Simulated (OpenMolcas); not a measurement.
## Run report: BCl, single-point calculation (part 1 of 2)

BCl, multiplicity 3, SMILES [B]Cl, computed with CCSD(T)/STO-3G, ROHF (OpenMolcas 26.06).

The geometry is that of the parent species in another charge or spin state. The geometry comes from this level: GFN2-xTB.

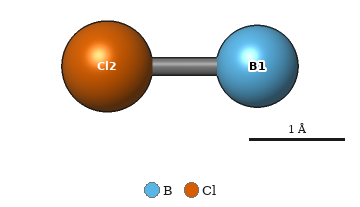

Fig. 1: The input geometry (ball-and-stick view, seen on its broad side; atoms are numbered from 1 in the order of the input).

### Summary

| quantity | value |
| --- | --- |
| outcome | converged |
| total energy | −478.812639 hartree |
| SCF energy | −478.785395 hartree |
| CCSD energy | −478.811524 hartree |
| correlation energy | −0.027244 hartree |
| (T) correction | −0.001115 hartree |
| basis functions | 14 |
| hardware | 1 thread of Arm Neoverse V2, 24 GiB of memory available, shared host |
| wall time | 2.2 s |
| peak memory | 0.37 GiB |

### Input
```
* BCl CCSD(T)

&GATEWAY
  BasLib=$CurrDir
  Coord=coord.xyz
  Basis=STO-3G
  Group=NoSym

&SEWARD

&SCF
  UHF
  Spin=3
  Thresholds=1e-10 1e-07 1e-07 1e-05
  PrOrbitals=1 1

&RASSCF
  FileOrb=$Project.UnaOrb
  Spin=3
  Nactel=2 0 0
  Inactive=10
  Ras2=2
  OutOrbitals=Canonical
  OrbListing=Nothing

&MOTRA
  JobIph
  Frozen=6

&CCSDT
  CCT
  Triples=3
  Iterations=80
  Accuracy=1e-08
  Extrapolation=5 4
```

### File coord.xyz
```
2

B      0.000000     0.000000     0.000000
Cl     0.000000     0.000000     1.578530
```

Launched with:
```bash
export MOLCAS_MEM=1860
pymolcas run.inp > run.log
```

### Log
```
--- Start Module: gateway ---

                                              &GATEWAY

                       available to each process: 1.9 GB of memory, 1 thread

 Basis Set     1 Label: B.STO-3G
 Basis set is read from library:.
 basistype.tbl is not found

 Basis Set     2 Label: CL.STO-3G
 Basis set is read from library:.
 basistype.tbl is not found

++    Symmetry information:
      ---------------------

                    Character Table for C1

                             E
                    a        1  x, y, xy, Rz, z, xz, Ry, yz, Rx, I
--

++    Basis set information:
      ----------------------

      Basis set label: B.STO-3G.........

      Electronic valence basis set:
      ------------------
      Associated Effective Charge   5.000000 au
      Associated Actual Charge      5.000000 au
      Nuclear Model: Point charge

      Shell  nPrim  nBasis  Cartesian Spherical Contaminant
         s       6       2        X
         p       3       1        X

      Basis set label: CL.STO-3G.........

      Electronic valence basis set:
      ------------------
      Associated Effective Charge  17.000000 au
      Associated Actual Charge     17.000000 au
      Nuclear Model: Point charge

      Shell  nPrim  nBasis  Cartesian Spherical Contaminant
         s       9       3        X
         p       6       2        X
--

++    Molecular structure info:
      -------------------------

                    ************************************************
                    **** Cartesian Coordinates / bohr, angstrom ****
                    ************************************************

     Center  Label                x              y              z                     x              y              z
        1      B1               0.000000       0.000000       0.000000              0.000000       0.000000       0.000000
        2      CL2              0.000000       0.000000       2.982989              0.000000       0.000000       1.578530
--

            Nuclear Potential Energy             28.49490532 au

--- Stop Module: gateway /rc=_RC_ALL_IS_WELL_ ---

--- Start Module: seward ---

                                              &SEWARD

                       available to each process: 1.9 GB of memory, 1 thread

               SEWARD will generate:
                  Multipole Moment integrals up to order  2
                  Kinetic Energy integrals
                  Nuclear Attraction integrals (point charge)
                  One-Electron Hamiltonian integrals
                  Velocity integrals
                  Orbital angular momentum around (  0.0000   0.0000   2.2687 )
                  Velocity quadrupole around (  0.0000   0.0000   2.2687 )
                  Two-Electron Repulsion integrals

                   Integrals are discarded if absolute value <: 1.00E-14
                   Integral cutoff threshold is set to       <: 1.00E-16

            Nuclear Potential Energy             28.49490532 au

      Basis set specifications :
      Symmetry species         a
      Basis functions           14

--- Stop Module: seward /rc=_RC_ALL_IS_WELL_ ---

--- Start Module: scf ---

                                                &SCF

                       available to each process: 1.9 GB of memory, 1 thread

++    Input section:
      --------------

      Header of the integral files:

      Cartesian coordinates in angstrom:
      -----------------------------------------------------
      No.  Label        X            Y            Z
      -----------------------------------------------------
       1   B1         0.00000000   0.00000000   0.00000000
       2   CL2        0.00000000   0.00000000   1.57853000
      -----------------------------------------------------
      Nuclear repulsion energy =   28.49490532
--

++    Orbital specifications:
      -----------------------

      Symmetry species               1
                                     a
      Frozen orbitals                0
      Start temperature = 0.500
      End temperature   = 0.010
      Temperature Factor= 0.460
      Deleted orbitals               0
      Total number of orbitals      14
      Number of basis functions     14
--

      Molecular charge                           0.000

++    Optimization specifications:
      ----------------------------

      SCF Algorithm: Conventional USCF
      D(i)-D(i-1) density differences are used
      Number of density matrices in core                 5
      Maximum number of NDDO SCF iterations            400
      Maximum number of HF SCF iterations              400
      Threshold for SCF energy change             1.00E-10
      Threshold for density matrix                1.00E-07
      Threshold for Fock matrix                   1.00E-07
      Threshold for linear dependence             1.00E-09
      Threshold at which DIIS is turned on        1.50E-01
      Maximum depth in the DIIS procedure                5
      Maximum depth in the BFGS Hessian update          30
      Threshold at which QNR/C2DIIS is turned on  7.50E-02
      Threshold for Norm(delta) (QNR/C2DIIS)      1.00E-05
      All orbitals punched on: UHFORB
--

      Input vectors read from INPORB
      Orbital file label: *Guess orbitals

++ Convergence information
                               UHF SCF        iterations: Energy and convergence statistics

Iter     Tot. SCF        One-elec.       Two-elec.     Energy      Max Dij or  Max Fij      DNorm      TNorm      AccCon     Time
         Energy          Energy          Energy        Change      Delta Norm                                                in Sec.
   1  -476.159913738  -712.082651756   207.427832696   0.00E+00    1.00E-01*   5.62E-01*    8.42E+00   7.54E+01   None         0.
   2  -478.024564461  -719.989264932   213.469795150  -1.86E+00*   2.91E-01*   1.69E-01*    3.00E+00   7.68E+01   EDIIS        0.
   3  -478.450641465  -717.550261450   210.604714664  -4.26E-01*   5.21E-02*   4.26E-02*    2.90E+00   7.63E+01   EDIIS        0.
   4  -478.663732647  -718.993074312   211.834436344  -2.13E-01*   1.12E-01*   5.52E-02*    5.49E-01   7.66E+01   EDIIS        0.
   5  -478.674345616  -718.318468394   211.149217458  -1.06E-02*   2.37E-02*   2.66E-02*    4.18E-01   7.64E+01   EDIIS        0.
   6  -478.674991592  -718.451135758   211.281238845  -6.46E-04*   1.27E-02*   6.66E-03*    1.00E-01   7.64E+01   EDIIS        0.
   7  -478.675061527  -718.412694479   211.242727630  -6.99E-05*   3.52E-03*   1.84E-03*    3.77E-02   7.64E+01   EDIIS        0.
   8  -478.675071965  -718.418955663   211.248978377  -1.04E-05*   1.94E-03*   1.02E-03*    1.27E-02   7.64E+01   EDIIS        0.
   9  -478.675073946  -718.416604184   211.246624917  -1.98E-06*   7.51E-04*   3.94E-04*    5.63E-03   7.64E+01   EDIIS        0.
  10  -478.675074436  -718.416794363   211.246814606  -4.90E-07*   3.59E-04*   1.88E-04*    2.62E-03   7.64E+01   EDIIS        0.
  11  -478.687123071  -718.416655507   211.234627115  -1.20E-02*   2.23E-02*   8.93E-03*    4.92E-01   7.64E+01   EDIIS        0.
  12  -478.785079492  -718.468352386   211.188367572  -9.80E-02*   6.24E-02*   2.28E-02*    9.77E-01   7.64E+01   EDIIS        0.
  13  -478.786123144  -718.539146487   211.258118021  -1.04E-03*   3.00E-02*   9.97E-03*    9.00E-02   7.65E+01   EDIIS        0.

       Fermi aufbau procedure completed!
      nOcc(alpha)=   12
      nOcc(beta) =   10

  14  -478.786457738  -718.542319060   211.260956002  -3.35E-04*   2.30E-03*   1.39E-02*    5.22E-02   7.65E+01   c2DIIS       0.
  15  -478.786626498  -718.549958370   211.268426550  -1.69E-04*   1.24E-03*   4.14E-04*    7.73E-03   7.65E+01   QNRc2DIIS    0.
  16  -478.786627130  -718.550082017   211.268549566  -6.31E-07*   1.28E-03*   1.73E-04*    2.41E-03   7.65E+01   QNRc2DIIS    0.
  17  -478.786627347  -718.549781469   211.268248801  -2.17E-07*   8.18E-05*   2.92E-05*    2.47E-03   7.65E+01   QNRc2DIIS    0.
  18  -478.786627350  -718.549823882   211.268291211  -2.76E-09*   1.57E-04*   1.95E-05*    1.54E-04   7.65E+01   QNRc2DIIS    0.
  19  -478.786627352  -718.549897824   211.268365151  -2.00E-09*   2.36E-05*   5.50E-06*    2.75E-04   7.65E+01   QNRc2DIIS    0.
  20  -478.786627352  -718.549884169   211.268351497  -8.83E-11    7.98E-07    2.18E-07*    5.94E-05   7.65E+01   QNRc2DIIS    0.
  21  -478.786627352  -718.549884106   211.268351433   5.68E-14*   4.27E-07    7.64E-08     1.48E-06   7.65E+01   QNRc2DIIS    0.
  22  -478.786627352  -718.549884196   211.268351523  -1.71E-13    2.86E-08    8.80E-09     7.18E-07   7.65E+01   QNRc2DIIS    0.

       Convergence after  22 Iterations
--

 *****************************************************************************************************************************
 *                                             SCF/KS-DFT Program, Final results                                             *
 *                                                       Final Results                                                       *
 *****************************************************************************************************************************

::    Total SCF energy                               -478.7866273518
      One-electron energy                            -718.5498841961
      Two-electron energy                             211.2683515234
      Nuclear repulsion energy                         28.4949053209
      Kinetic energy (interpolated)                   471.3462388118
      Virial theorem                                    1.0157853992
      Total spin, S(S+1)                                2.0067744267
      Total spin, S                                     1.0022564451
      Max non-diagonal density matrix element           0.0000000160
      Max non-diagonal Fock matrix element              0.0000000023

      All orbitals with orbital energies smaller than  E(LUMO)+0.5 are printed

++    Molecular orbitals:
      -------------------

      Title: UHF orbitals (alpha)

      Molecular orbitals for symmetry species 1: a

          Orbital            1         2         3         4         5         6         7         8         9        10
          Energy         -103.7374  -10.4183   -7.8627   -7.8575   -7.8560   -7.4169   -1.0805   -0.6107   -0.5004   -0.4531
          Occ. No.          1.0000    1.0000    1.0000    1.0000    1.0000    1.0000    1.0000    1.0000    1.0000    1.0000

          Orbital           11        12        13        14
          Energy           -0.4206   -0.2243    0.2202    0.6303
          Occ. No.          1.0000    1.0000    0.0000    0.0000

--

      All orbitals with orbital energies smaller than  E(LUMO)+0.5 are printed

++    Molecular orbitals:
      -------------------

      Title: UHF orbitals (beta)

      Molecular orbitals for symmetry species 1: a

          Orbital            1         2         3         4         5         6         7         8         9        10
          Energy         -103.7369  -10.4175   -7.8616   -7.8577   -7.8536   -7.3502   -1.0616   -0.5423   -0.4538   -0.4396
          Occ. No.          1.0000    1.0000    1.0000    1.0000    1.0000    1.0000    1.0000    1.0000    1.0000    1.0000

          Orbital           11        12        13        14
          Energy            0.2290    0.3401    0.3981    0.7273
          Occ. No.          0.0000    0.0000    0.0000    0.0000

--

++    Molecular charges:
      ------------------

      Mulliken charges per centre and basis function type
      ---------------------------------------------------

                            B1                      CL2
                     alpha        beta       alpha        beta
      1s           1.8273      1.1758      2.9739      2.9798
      2px          0.9909      0.0536      1.9989      1.9464
      2pz          0.4751      0.1119      1.7237      1.7325
      2py          0.1194      0.0644      1.8908      1.9356
      Total        3.4128      1.4057      8.5872      8.5943
      Total              4.8185                 17.1815

      Charge            0.1815                 -0.1815

      Total electronic charge=   22.000000

      Total            charge=   -0.000000
--

++    Molecular orbitals:
      -------------------

      Title: Natural orbitals

      Molecular orbitals for symmetry species 1: a

          Orbital            1         2         3         4         5         6         7         8         9        10
          Energy         -103.7371  -10.4179   -7.8621   -7.8556   -7.8569   -7.3791   -0.9689   -0.4583   -0.6668   -0.4524
          Occ. No.          2.0000    2.0000    2.0000    2.0000    2.0000    2.0000    2.0000    2.0000    1.9995    1.9971

          Orbital           11        12        13        14
          Energy           -0.1085    0.0752    0.2791    0.6752
          Occ. No.          1.0000    1.0000    0.0029    0.0005

--

++    Molecular properties:
      ---------------------

      Charge (e):
                      =   -0.0000
      Dipole Moment (debye):
      Origin of the operator (angstrom)=    0.0000    0.0000    1.2006
                   X= -1.0368E-16               Y= -6.9233E-16               Z= -1.3866E+00           Total=  1.3866E+00
      Quadrupole Moment (debye*angstrom):
      Origin of the operator (angstrom)=    0.0000    0.0000    1.2006
                  XX= -1.6962E+01              XY=  1.7129E-01              XZ= -3.0790E-17              YY= -1.5292E+01
                  YZ=  1.3465E-15              ZZ= -1.5923E+01
      In traceless form (debye*angstrom)
                  XX= -1.3545E+00              XY=  2.5693E-01              XZ= -4.6186E-17              YY=  1.1507E+00
                  YZ=  2.0198E-15              ZZ=  2.0383E-01
--

--- Stop Module: scf /rc=_RC_ALL_IS_WELL_ ---

--- Start Module: rasscf ---

                                              &RASSCF

                       available to each process: 1.9 GB of memory, 1 thread

      Header of the ONEINT file:
      --------------------------

      OrdInt status: non-squared

      Cartesian coordinates in angstrom:
      -----------------------------------------------------
      No.  Label        X            Y            Z
      -----------------------------------------------------
       1   B1         0.00000000   0.00000000   0.00000000
       2   CL2        0.00000000   0.00000000   1.57853000
      -----------------------------------------------------
      Nuclear repulsion energy =   28.49490532

++    Wave function specifications:
      -----------------------------

      Number of closed shell electrons          20
      Number of electrons in active shells       2
      Max number of holes in RAS1 space          0
      Max nr of electrons in RAS3 space          0
      Number of inactive orbitals               10
      Number of active orbitals                  2
      Number of secondary orbitals               2
      Spin quantum number                      1.0
      State symmetry                             1
--

++    Orbital specifications:
      -----------------------
```
